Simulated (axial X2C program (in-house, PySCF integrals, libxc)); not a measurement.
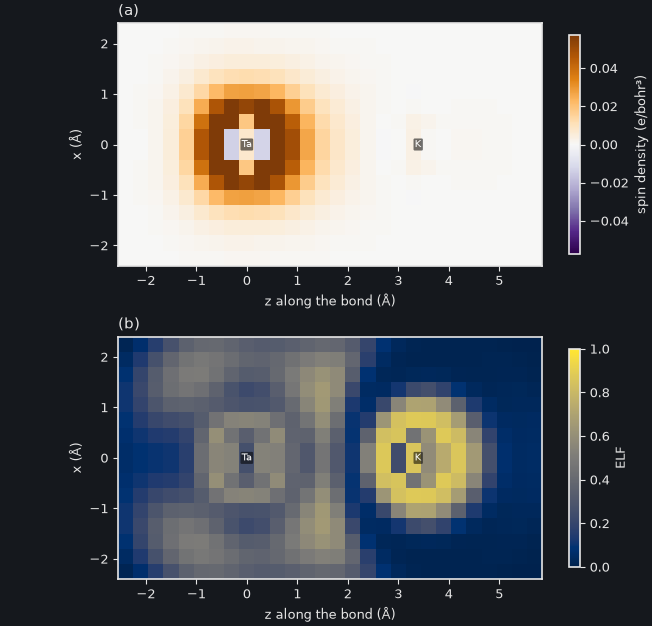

(a) spin density; (b) electron localisation function, in a plane that holds the axis, at 3.40 Å, on points 0.3 Å apart (one half computed, the other mirrored); the structure near the nuclei is finer than these points.

**Run report: TaK, relativistic diatomic calculation**

TaK, single determinant with M_S = 2 and |Λ| = 2. Level asked for: PBE0, spin-free X2C-1e, Ta dyall-cv3z, K dyall-cv3z (cores contracted) (axial X2C program (in-house, PySCF integrals, libxc)).

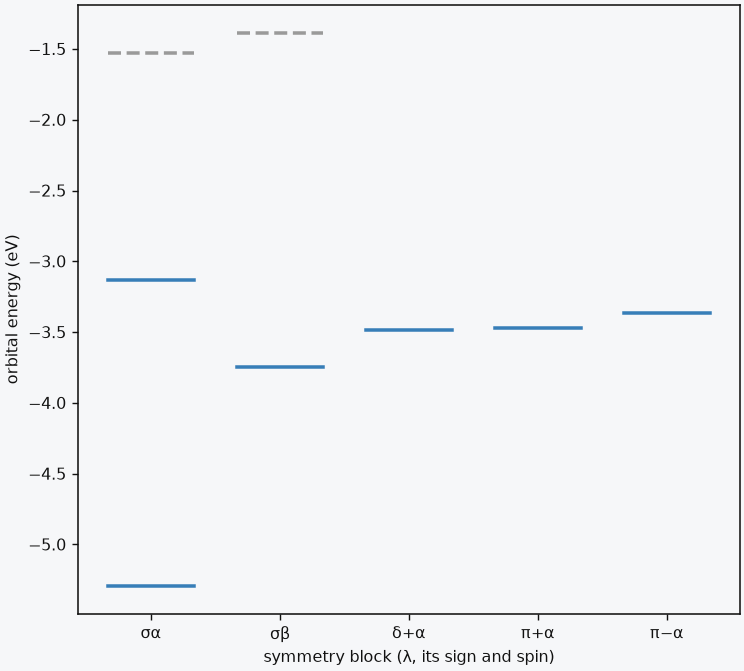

Orbital energies near the frontier at 3.40 Å, filled (solid) and empty (dashed); a label such as π−α means λ = −1 and α spin. The highest filled orbital (σα; 77 % Ta d, 10 % K s) lies at −3.13 eV, the lowest empty one (σα; 48 % K s, 20 % K p) at −1.53 eV.

These pictures come from the run below.

## Input file
```
{"zs": [73, 19], "q": 0, "bas": ["dyall-cv3z", "dyall-cv3z"], "levels": ["PBE0", "HF", "B3LYP"], "cc": true, "r0": 3.42, "thr": -1.0, "nmax": 90, "npts": 10, "nst": 2, "ntry": 6}
```

The line is the task of a batch: nuclear charges, charge, bases, the levels to run, a first guess of the distance and further settings. This report covers PBE0 without spin-orbit coupling. The log is that of the reference distance 3.395 Å.

The run was one of a batch that the task file lists, launched with:
```bash
python <driver script> task.json out
```

## Output
```
spin-free X2C-1e  PBE0
basis functions 283  fitting functions 1271  grid points 5807
iter        total energy     max residual
   1     -16207.178345885     6.71e+00
   2     -16207.267028083     1.96e-02
   3     -16207.267112113     1.60e-02
   4     -16207.267127967     1.10e-03
   5     -16207.267131041     4.26e-03
   6     -16207.267134077     6.17e-04
   7     -16207.267135182     1.15e-03
   8     -16207.267136269     5.49e-04
   9     -16207.267137122     6.06e-04
  10     -16207.267137230     3.82e-05
  11     -16207.267137304     2.49e-04
  12     -16207.267137339     1.22e-04
  13     -16207.267137346     2.28e-05
  14     -16207.267137348     1.71e-05
converged
one-electron -22682.69915088  Coulomb 6613.38791400  exact exchange -87.11787953  xc functional -267.02912301  nuclear repulsion 216.19110208
```

## Outcome

- outcome: not converged in a step after the SCF shown
- largest ⟨S²⟩ along the curve: 6.04
- hardware: 1 thread of Intel Xeon @ 2.60GHz (Ice Lake), 24 GiB of memory available, shared host
- wall time: 11 s
- peak memory: 0.95 GiB

## Diagnosis

The SCF whose log is shown converged, but a later step did not. The run therefore gave no full result.
